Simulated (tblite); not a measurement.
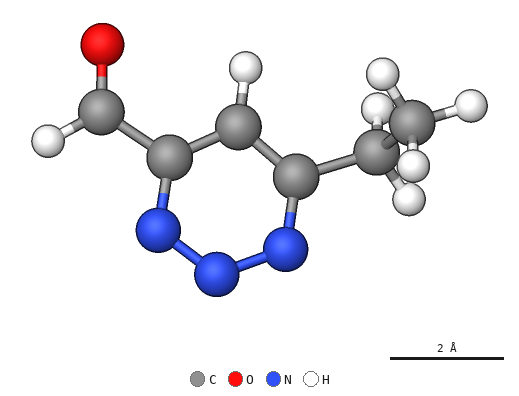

C₆H₇N₃O, before the relaxation. A ball-and-stick model, seen face on.

All numbers below come from GFN2-xTB geometry optimisation, gas phase in tblite.

```xyz
17

C    -2.4214    0.7237   -0.4451
C    -1.7790   -0.3880    0.3396
C    -0.3316   -0.5972   -0.0530
C     0.6691    0.1354    0.5085
C     1.9120   -0.1603    0.0311
C     3.1027    0.5307    0.5345
O     3.0435    1.3845    1.4142
N     2.1574   -1.0600   -0.9398
N     1.1412   -1.7106   -1.4434
N    -0.1004   -1.4961   -1.0271
H    -1.9232    1.6803   -0.2821
H    -2.4128    0.5119   -1.5171
H    -3.4803    0.8450   -0.1311
H    -1.8271   -0.1768    1.4200
H    -2.3314   -1.3166    0.1915
H     0.5049    0.8648    1.3047
H     4.0694    0.2413    0.0848
```

Predict the outcome.

The atom that moves furthest after the best rigid fit is O7 (0.089 Å). Largest moves by element: O 0.089 Å, N 0.063 Å, H 0.063 Å, C 0.050 Å. Some distances before and after: N9–N10 1.327 → 1.290 Å, C3–C4 1.361 → 1.397 Å, C6–O7 1.227 → 1.200 Å, C1–C2 1.505 → 1.531 Å. Among the angles between lasting bonds that change: H14–C2–H15 105.9° → 109.6°, C5–C6–H17 116.6° → 113.0°, C4–C5–N8 124.3° → 120.8°. The energy falls by 4.91 kcal/mol in 26 geometry steps.

History of the run:

```json
{"step": "0", "E − E(0), kcal/mol": "0.00"}
{"step": "1", "E − E(0), kcal/mol": "-2.98"}
{"step": "2", "E − E(0), kcal/mol": "-4.05"}
{"step": "3", "E − E(0), kcal/mol": "-4.37"}
{"step": "4", "E − E(0), kcal/mol": "-4.51"}
{"step": "5", "E − E(0), kcal/mol": "-4.67"}
{"step": "6", "E − E(0), kcal/mol": "-4.71"}
{"step": "7", "E − E(0), kcal/mol": "-4.73"}
{"step": "8", "E − E(0), kcal/mol": "-4.75"}
{"step": "9", "E − E(0), kcal/mol": "-4.77"}
{"step": "10", "E − E(0), kcal/mol": "-4.78"}
{"step": "11", "E − E(0), kcal/mol": "-4.79"}
{"step": "12", "E − E(0), kcal/mol": "-4.81"}
{"step": "13", "E − E(0), kcal/mol": "-4.82"}
{"step": "14", "E − E(0), kcal/mol": "-4.84"}
{"step": "15", "E − E(0), kcal/mol": "-4.86"}
{"step": "16", "E − E(0), kcal/mol": "-4.87"}
{"step": "17", "E − E(0), kcal/mol": "-4.88"}
{"step": "18", "E − E(0), kcal/mol": "-4.89"}
{"step": "19", "E − E(0), kcal/mol": "-4.90"}
{"step": "20", "E − E(0), kcal/mol": "-4.90"}
{"step": "21", "E − E(0), kcal/mol": "-4.90"}
{"step": "22", "E − E(0), kcal/mol": "-4.90"}
{"step": "23", "E − E(0), kcal/mol": "-4.91"}
{"step": "24", "E − E(0), kcal/mol": "-4.91"}
{"step": "25", "E − E(0), kcal/mol": "-4.91"}
{"step": "26", "E − E(0), kcal/mol": "-4.91"}
```

The structure at the end:

```xyz
17

C    -2.4283    0.7200   -0.4517
C    -1.8045   -0.4249    0.3516
C    -0.3757   -0.5971   -0.0412
C     0.6608    0.1477    0.5257
C     1.9320   -0.1308    0.0357
C     3.1465    0.5519    0.5472
O     3.1316    1.3891    1.4072
N     2.1109   -1.0387   -0.9291
N     1.1030   -1.6683   -1.4162
N    -0.1034   -1.4793   -1.0011
H    -1.8929    1.6510   -0.2761
H    -2.3941    0.4931   -1.5144
H    -3.4653    0.8558   -0.1571
H    -1.8681   -0.2030    1.4184
H    -2.3399   -1.3503    0.1389
H     0.5083    0.8853    1.2986
H     4.0721    0.2104    0.0538
```

The end point in the same view:

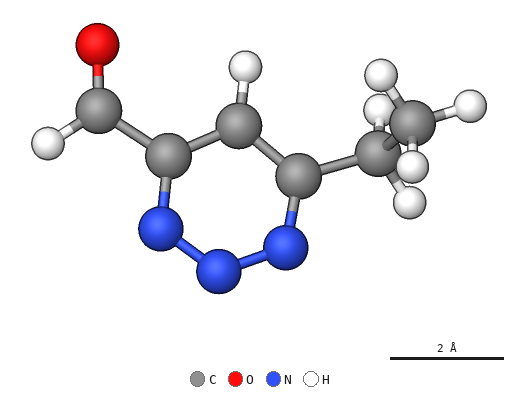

Time and hardware: the GFN2-xTB geometry optimisation behind this (17 atoms in its input) took 0.17 s of wall time on one thread of Arm Neoverse V1, with a peak memory of 0.18 GiB. The host was shared, so the time is rough.
